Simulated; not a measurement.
CH4NSi (doublet)

Input

```
crystal:
  periodic: [false, false, false]
  atoms:
    - {symbol: C, position_ang: [-1.058808, 0.417857, -0.679292]}
    - {symbol: Si, position_ang: [0.331552, 0.100184, 0.393520]}
    - {symbol: N, position_ang: [1.195240, -1.244164, 0.161359]}
    - {symbol: H, position_ang: [-1.321063, -0.275362, -1.471183]}
    - {symbol: H, position_ang: [-1.687262, 1.297157, -0.587680]}
    - {symbol: H, position_ang: [0.551792, 1.149478, 1.424628]}
    - {symbol: H, position_ang: [1.988549, -1.445150, 0.758648]}
basis:
  gaussian: {orbitals: def2-TZVPP}
magnetization: {spin_polarized: true, initial_magnetization: 1}
hamiltonian: {xc: pbe0, dispersion: d4}
output: {orbitals: {seedname: orbitals}}
```

Launched as:

```sh
dft run in.yaml --threads 2 --pin off --events-out ev --progress --plain --max-ram 4352MiB
```

Geometry: PBE0-D4/def2-TZVP.

Computed with an electronic-structure code, UKS PBE0-D4/def2-TZVPP.

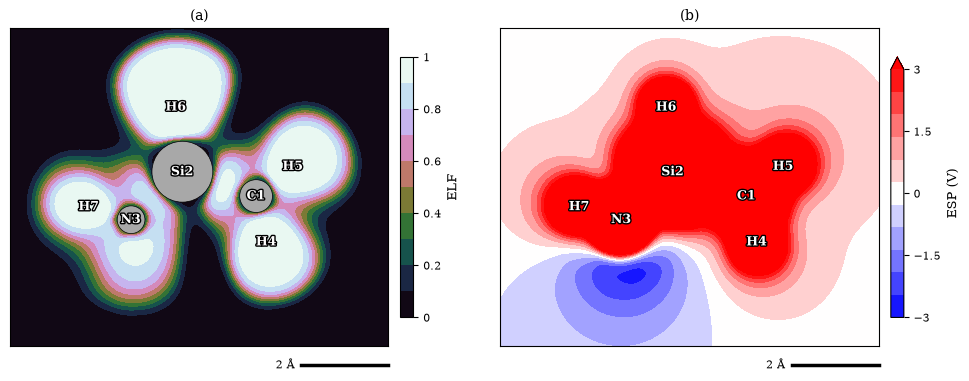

Figure 1. (a) ELF; (b) molecular electrostatic potential on the molecular plane. Grey discs cover the atomic cores in the ELF map.

Interpret the plot.

Atoms in the plane: C, Si, N and H.
Si–N (1.61 Å): the ELF peaks at about 0.90 between the atoms; a short, strongly polar bond.
C–Si (1.78 Å): the ELF peaks at about 0.95 between the atoms, as expected for localised, covalent bonding.
N–H (1.01 Å): the ELF climbs to about 1 towards the hydrogen, as it does in any bond to H; a covalent bond by its length.
C–H (1.08 Å): the ELF climbs to about 1 towards the hydrogen: a covalent bond by its length.
Si–H (1.49 Å): the ELF climbs to about 1 towards the hydrogen.
The ELF also peaks beside N3, away from the bonds: non-bonding electrons, paired or unpaired.
In this plane, outside the dense part of the molecule, the potential is most negative (−2.6 V) near N3.

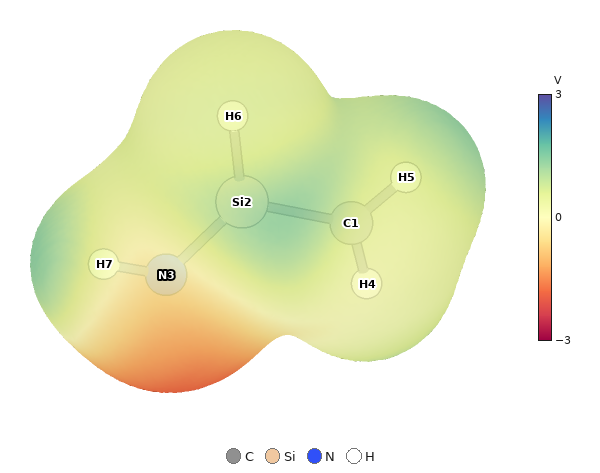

Figure 2. The molecular electrostatic potential painted on the density surface at 0.002 e/bohr³, seen at a tilt; the colour scale runs from red (negative) to blue (positive).

Describe the electrostatic potential map.

The most negative region (about −2.0 V) lies over N3, the most positive (about +1.4 V) over Si2, H5 and H7. N3 is a likely acceptor of a hydrogen bond.

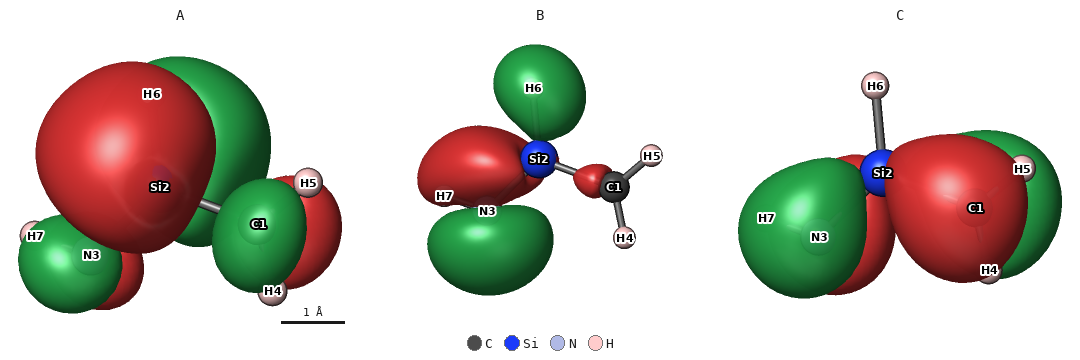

Figure 3. Three frontier orbitals at ±0.08 Å⁻³ᐟ² (green and red are the two phases), in no order.

Order the three orbitals by energy and name them. All are α orbitals.

B is the HOMO−1 (α) (−7.73 eV). Its weight (Hirshfeld) is mainly on N3 (about 70 %), Si2 (about 15 %) and H6 (about 10 %); it is symmetric in the molecular plane (an in-plane orbital: σ, lone-pair or in-plane π type); largely a lone pair of N3. C is the HOMO (α) (−7.35 eV). Its weight (Hirshfeld) is mainly on C1 (about 40 %) and N3 (about 35 %); it changes sign across the molecular plane (π type); π-bonding across Si2–N3; π-antibonding (a node) across C1–Si2. A is the LUMO (α) (−0.58 eV). Its weight (Hirshfeld) is mainly on Si2 (about 65 %), N3 (about 15 %), C1 (about 15 %) and H6 (about 10 %); it changes sign across the molecular plane (π type).

What is the gap between the highest occupied and lowest empty α orbitals?

6.77 eV between the orbital energies.

Cost: the PBE0-D4/def2-TZVPP run behind this (7 atoms in its input) took 4.6 s (wall time) on 2 threads of Arm Neoverse V1. The host was shared, so the time is rough. The program was a development build.
